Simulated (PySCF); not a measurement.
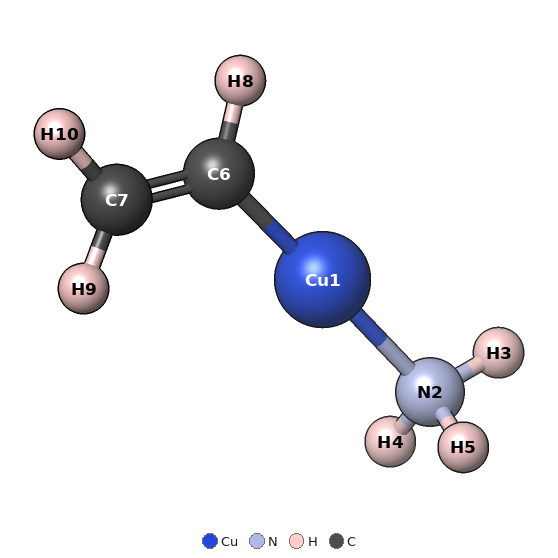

The species is neutral and a spin singlet. Computed geometry: PBE0-D3(BJ)/def2-SVP optimisation. No frequency run is at hand to confirm it as a minimum. Level of theory: delta-SCF UKS SCAN, pcX-2 on the ionised atom (unc-x2c-TZVPall on a metal), pcseg-1 elsewhere, spin-free X2C (PySCF 2.14.0).

Give the core-electron binding energies (to vacuum; p and d levels without spin–orbit splitting) of Cu1 2p, N2 1s, C6 1s, C7 1s.

| atom | level | binding energy (eV) |
| --- | --- | --- |
| Cu1 | 2p | 944.1 |
| N2 | 1s | 407.5 |
| C6 | 1s | 288.3 |
| C7 | 1s | 288.7 |

Time and hardware: the PySCF run behind this (10 atoms in its input) needed 66 s of wall time on one thread of Intel Xeon at 2.5 GHz, with a peak memory of 0.51 GiB. The host was shared, so the time is rough.
